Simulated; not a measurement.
**Geometry relaxation of C$_{2}$H$_{4}$S (charge +1)**

- system: C$_{2}$H$_{4}$S, charge +1, multiplicity 2
- method: B3LYP/6-31G*, UKS

The geometry was optimised with B3LYP/6-31G*. Figures and captions count atoms from 1; the log counts them from 0 in places.

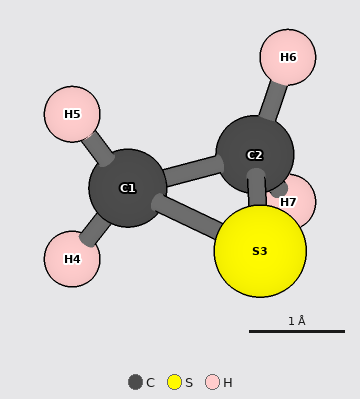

Fig. 1: The input geometry (ball-and-stick view, seen at an oblique angle; atoms are numbered from 1 in the order of the input). Bond lengths as drawn: C–C 1.48 Å, C–H 1.09 Å and C–S 1.84 Å.

The input
```yaml
crystal:
  periodic: [false, false, false]
  atoms:
    - {symbol: C, position_ang: [-0.513068, 0.127808, -0.525319]}
    - {symbol: C, position_ang: [0.606102, -0.032138, 0.432592]}
    - {symbol: S, position_ang: [-0.916315, -0.942322, 0.913224]}
    - {symbol: H, position_ang: [-0.452377, -0.385431, -1.481675]}
    - {symbol: H, position_ang: [-1.036126, 1.080308, -0.554944]}
    - {symbol: H, position_ang: [0.864024, 0.808758, 1.071410]}
    - {symbol: H, position_ang: [1.447760, -0.656994, 0.144691]}
basis:
  gaussian:
    orbitals: "6-31G*"
total_charge: 1
magnetization:
  spin_polarized: true
  initial_magnetization: 1
hamiltonian:
  xc: {name: B3LYP}
relax: {}
```

Hardware: 1 thread of Arm Neoverse V1, 24 GiB of memory available, shared host.

Launch command:
```bash
dft run molecule.yaml --threads 1 --pin off --max-ram 3480MiB --events-out events.jsonl --progress --plain --runs-dir runs
```

The program's output
```
The last accepted step is kept in runs//last_step.txt (removed where the run ends without a failure and the disk answers)
Functional definition: B3LYP
  name "B3LYP"
  parameter a0 = 0.2
  parameter ax = 0.72
  parameter ac = 0.81
  exchange = (1 - a0 - ax)*slater_x + ax*b88_x + a0*exact_x
  correlation = (1 - ac)*vwn_rpa_c + ac*lyp_c
640 factors; integrals over basis functions are off by at most 3.6e-4 eV
mean field evaluation 1: about -12953.4644 eV, gradient 4.9e1 eV
mean field evaluation 2: about -12921.3550 eV, gradient 8.2e1 eV
mean field evaluation 4: about -12964.9045 eV, gradient 4.2e0 eV
mean field evaluation 8: about -12965.0185 eV, gradient 3.6e-2 eV
mean field evaluation 16: about -12965.0185 eV, gradient 2.0e-5 eV
mean field -12965.01847184 eV, -476.4556408351 hartree, gradient 1.6e-5 eV, S^2 0.753918; 0 other end points of the search recorded, 0 dependent functions left out
the calculation of the forces begins
reference -12965.01864992 eV, -476.4556473793 hartree; 16, 15 occupied and 41, 42 virtual orbitals, 640 factors
relax step   1: F+E_penalty+E_count = -12965.01847184 eV  Δ(F+E_penalty+E_count) = +0.000e0 eV  max|allowed force component| = 6.215e-1 eV/Å  Δτ_max = 0.0000 Å  (31 SCF iters, accepted)
these checks for a lower state are left out or cut short: starts, cluster_reference, orbital_swaps, neighbouring_geometries, increment
640 factors; integrals over basis functions are off by at most 3.9e-4 eV
mean field -12965.05664672 eV, -476.4570437358 hartree, gradient 6.1e-6 eV, S^2 0.753862; 0 other end points of the search recorded, 0 dependent functions left out
the calculation of the forces begins
reference -12965.05682598 eV, -476.4570503235 hartree; 16, 15 occupied and 41, 42 virtual orbitals, 640 factors
relax step   2: F+E_penalty+E_count = -12965.05664672 eV  Δ(F+E_penalty+E_count) = -3.817e-2 eV  max|allowed force component| = 2.403e-1 eV/Å  Δτ_max = 0.0511 Å  (32 SCF iters, accepted)
these checks for a lower state are left out or cut short: starts, cluster_reference, orbital_swaps, neighbouring_geometries, increment
640 factors; integrals over basis functions are off by at most 3.8e-4 eV
mean field evaluation 32: about -12965.0622 eV, gradient 8.7e-5 eV
mean field -12965.06221785 eV, -476.4572484712 hartree, gradient 8.7e-5 eV, S^2 0.753883; 0 other end points of the search recorded, 0 dependent functions left out
the calculation of the forces begins
reference -12965.06239676 eV, -476.4572550462 hartree; 16, 15 occupied and 41, 42 virtual orbitals, 640 factors
relax step   3: F+E_penalty+E_count = -12965.06221785 eV  Δ(F+E_penalty+E_count) = -5.571e-3 eV  max|allowed force component| = 1.582e-1 eV/Å  Δτ_max = 0.0131 Å  (29 SCF iters, accepted)
these checks for a lower state are left out or cut short: starts, cluster_reference, orbital_swaps, neighbouring_geometries, increment
640 factors; integrals over basis functions are off by at most 3.8e-4 eV
mean field -12965.06441817 eV, -476.4573293316 hartree, gradient 9.0e-5 eV, S^2 0.753961; 0 other end points of the search recorded, 0 dependent functions left out
the calculation of the forces begins
reference -12965.06459728 eV, -476.4573359136 hartree; 16, 15 occupied and 41, 42 virtual orbitals, 640 factors
relax step   4: F+E_penalty+E_count = -12965.06441817 eV  Δ(F+E_penalty+E_count) = -2.200e-3 eV  max|allowed force component| = 7.359e-2 eV/Å  Δτ_max = 0.0155 Å  (29 SCF iters, accepted)
these checks for a lower state are left out or cut short: starts, cluster_reference, orbital_swaps, neighbouring_geometries, increment
640 factors; integrals over basis functions are off by at most 3.8e-4 eV
mean field -12965.06491370 eV, -476.4573475419 hartree, gradient 1.5e-5 eV, S^2 0.753933; 0 other end points of the search recorded, 0 dependent functions left out
the calculation of the forces begins
reference -12965.06509267 eV, -476.4573541189 hartree; 16, 15 occupied and 41, 42 virtual orbitals, 640 factors
relax step   5: F+E_penalty+E_count = -12965.06491370 eV  Δ(F+E_penalty+E_count) = -4.955e-4 eV  max|allowed force component| = 1.880e-2 eV/Å  Δτ_max = 0.0051 Å  (26 SCF iters, accepted)
these checks for a lower state are left out or cut short: starts, cluster_reference, orbital_swaps, neighbouring_geometries, increment
640 factors; integrals over basis functions are off by at most 3.8e-4 eV
mean field -12965.06495033 eV, -476.4573488878 hartree, gradient 3.3e-5 eV, S^2 0.753935; 0 other end points of the search recorded, 0 dependent functions left out
the calculation of the forces begins
reference -12965.06512932 eV, -476.4573554656 hartree; 16, 15 occupied and 41, 42 virtual orbitals, 640 factors
relax step   6: F+E_penalty+E_count = -12965.06495033 eV  Δ(F+E_penalty+E_count) = -3.662e-5 eV  max|allowed force component| = 7.507e-4 eV/Å  Δτ_max = 0.0010 Å  (23 SCF iters, accepted)
640 factors; integrals over basis functions are off by at most 3.8e-4 eV
mean field evaluation 64: about -12965.0650 eV, gradient 4.6e-4 eV
```

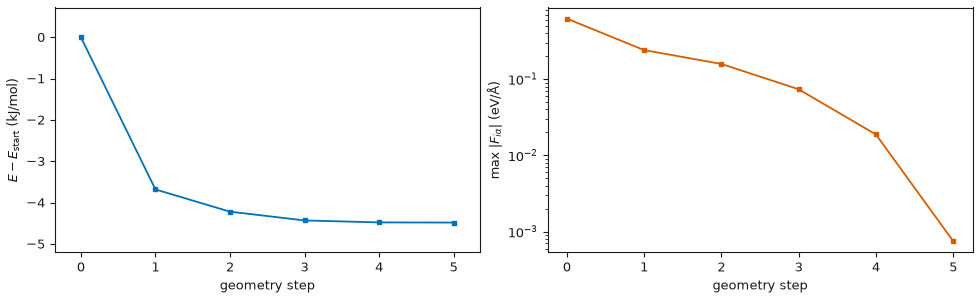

Fig. 2: Progress of the relaxation, step by step (the first geometry is step 0 here and step 1 in the log).

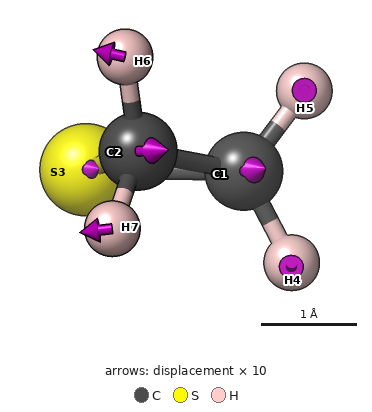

Fig. 3: The starting structure with the displacements as pink arrows, magnified 10 times (ball-and-stick view, seen at a tilt). The two geometries are laid on each other by the best rigid fit. The largest moves after the best rigid fit, 0.044 Å, are those of C1 and C2. By element the largest moves are C 0.044 Å, H 0.036 Å, S 0.021 Å. Among the contacts that change: C1–S3 1.838 → 1.855 Å, C1–C2 1.482 → 1.470 Å. Among the angles that change: S3–C1–H4 115.2° → 111.9°. Over 5 geometry steps the energy falls by 4.48 kJ/mol. The largest force component goes from 0.62 to 0.00075 eV/Å. (Atoms are counted from 1 in the order of the input.)

```
mean field -12965.06495033 eV, -476.4573488878 hartree, gradient 3.3e-5 eV, S^2 0.753935; 1 other end points of the search recorded, 0 dependent functions left out
the calculation of the forces begins
reference -12965.06512932 eV, -476.4573554656 hartree; 16, 15 occupied and 41, 42 virtual orbitals, 640 factors
Total energy: -12965.06512932 eV, -476.4573554656 hartree
Atom 0 at    -0.483959     0.152590    -0.546187 Å, force     0.000577    -0.000140     0.000700 eV/Å
Atom 1 at     0.626417    -0.006093     0.404203 Å, force    -0.000751    -0.000038    -0.000527 eV/Å
Atom 2 at    -0.904098    -0.929758     0.901048 Å, force    -0.000165    -0.000169     0.000164 eV/Å
Atom 3 at    -0.483240    -0.403679    -1.484287 Å, force    -0.000264     0.000398    -0.000130 eV/Å
Atom 4 at    -1.070860     1.071826    -0.551386 Å, force    -0.000041    -0.000186    -0.000475 eV/Å
Atom 5 at     0.864059     0.795303     1.104747 Å, force     0.000444    -0.000213    -0.000049 eV/Å
Atom 6 at     1.451681    -0.680200     0.171841 Å, force     0.000199     0.000349     0.000318 eV/Å
Dipole moment:     0.121127     0.124564    -0.120718 e Å
```

Trajectory as extended XYZ (Å, eV, eV/Å), 6 frames, from step=1 to step=6
```
7
Properties=species:S:1:pos:R:3:forces:R:3 step=1 energy=-12965.01847
C    -0.5131    0.1278   -0.5253    0.6215   0.2451   0.0037
C     0.6061   -0.0321    0.4326   -0.0512   0.3413  -0.5720
S    -0.9163   -0.9423    0.9132   -0.0171  -0.0176   0.0170
H    -0.4524   -0.3854   -1.4817   -0.2118  -0.2425  -0.0394
H    -1.0361    1.0803   -0.5549   -0.3053  -0.0076   0.1092
H     0.8640    0.8088    1.0714   -0.0648  -0.0419   0.3151
H     1.4478   -0.6570    0.1447    0.0287  -0.2768   0.1664
7
Properties=species:S:1:pos:R:3:forces:R:3 step=2 energy=-12965.05665
C    -0.4870    0.1540   -0.5504    0.0980   0.0676  -0.0453
C     0.6312   -0.0058    0.4067    0.0415   0.0758  -0.0937
S    -0.8906   -0.9159    0.8876   -0.2337  -0.2403   0.2329
H    -0.4987   -0.4053   -1.4898    0.0839   0.0545   0.0684
H    -1.0858    1.0689   -0.5578    0.1168  -0.0280   0.0162
H     0.8719    0.7891    1.1179   -0.0368  -0.0061  -0.1153
H     1.4590   -0.6851    0.1858   -0.0697   0.0765  -0.0631
7
Properties=species:S:1:pos:R:3:forces:R:3 step=3 energy=-12965.06222
C    -0.4896    0.1493   -0.5445    0.1171   0.0929  -0.0732
C     0.6250   -0.0100    0.4095    0.0702   0.0996  -0.1134
S    -0.8979   -0.9234    0.8949   -0.1538  -0.1582   0.1533
H    -0.4864   -0.4021   -1.4865    0.0101  -0.0044   0.0312
H    -1.0733    1.0716   -0.5548    0.0159  -0.0189   0.0220
H     0.8677    0.7942    1.1066   -0.0268  -0.0128  -0.0145
H     1.4546   -0.6795    0.1748   -0.0326   0.0017  -0.0054
7
Properties=species:S:1:pos:R:3:forces:R:3 step=4 energy=-12965.06442
C    -0.4833    0.1537   -0.5475   -0.0014  -0.0304   0.0473
C     0.6278   -0.0051    0.4035   -0.0509  -0.0234   0.0049
S    -0.9068   -0.9325    0.9037    0.0716   0.0736  -0.0713
H    -0.4839   -0.4041   -1.4860    0.0024   0.0187   0.0364
H    -1.0721    1.0730   -0.5520    0.0232  -0.0336   0.0033
H     0.8651    0.7961    1.1060   -0.0120  -0.0286  -0.0268
H     1.4533   -0.6810    0.1721   -0.0328   0.0237   0.0062
7
Properties=species:S:1:pos:R:3:forces:R:3 step=5 energy=-12965.06491
C    -0.4836    0.1527   -0.5462   -0.0007  -0.0049   0.0072
C     0.6264   -0.0059    0.4039   -0.0077  -0.0038   0.0012
S    -0.9039   -0.9295    0.9008   -0.0059  -0.0061   0.0059
H    -0.4827   -0.4039   -1.4835   -0.0029  -0.0047  -0.0188
H    -1.0702    1.0715   -0.5506   -0.0108   0.0152  -0.0063
H     0.8632    0.7952    1.1042    0.0101   0.0121   0.0117
H     1.4508   -0.6802    0.1714    0.0180  -0.0078  -0.0009
7
Properties=species:S:1:pos:R:3:forces:R:3 step=6 energy=-12965.06495
C    -0.4840    0.1526   -0.5462    0.0006  -0.0001   0.0007
C     0.6264   -0.0061    0.4042   -0.0008   0.0000  -0.0005
S    -0.9041   -0.9298    0.9010   -0.0002  -0.0002   0.0002
H    -0.4832   -0.4037   -1.4843   -0.0003   0.0004  -0.0001
H    -1.0709    1.0718   -0.5514    0.0000  -0.0002  -0.0005
H     0.8641    0.7953    1.1047    0.0004  -0.0002   0.0000
H     1.4517   -0.6802    0.1718    0.0002   0.0003   0.0003
```

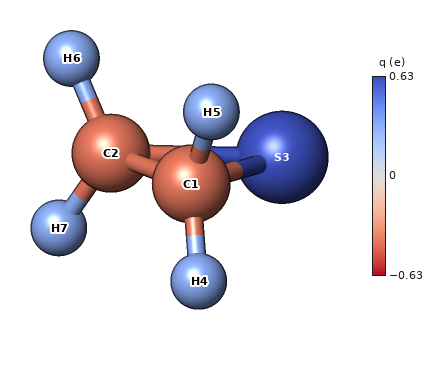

Fig. 4: Mulliken charges, as the colour of each atom (ball-and-stick view, seen at a tilt; atoms are numbered from 1 in the order of the input). By element: C −0.41, S +0.60 and H +0.30 e.

Key numbers

- outcome: converged
- total energy: −476.457355 hartree
- basis functions: 57
- largest force: 0.001 eV/Å
- ⟨S²⟩: 0.754
- SCF solution under orbital rotations: stable
- wall time: 19 s
- peak memory: 0.13 GiB
